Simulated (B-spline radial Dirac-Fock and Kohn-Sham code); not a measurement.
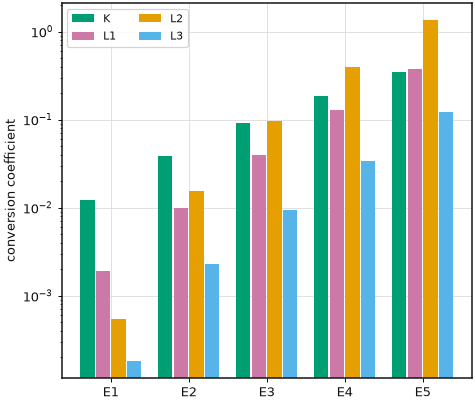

Internal conversion coefficients by shell for electric multipoles at a transition energy of 590 keV (K and L shells). Species: seaborgium (Z = 106). The calculation used a Dirac–Hartree–Slater potential of the neutral atom, no hole, surface-current nucleus (a B-spline radial code).

The shells shown sum to 0.0148 (E1), 0.0660 (E2), 0.236 (E3), 0.738 (E4), 2.19 (E5). The largest bar is K for E1, K for E2, L2 for E3, L2 for E4, L2 for E5.
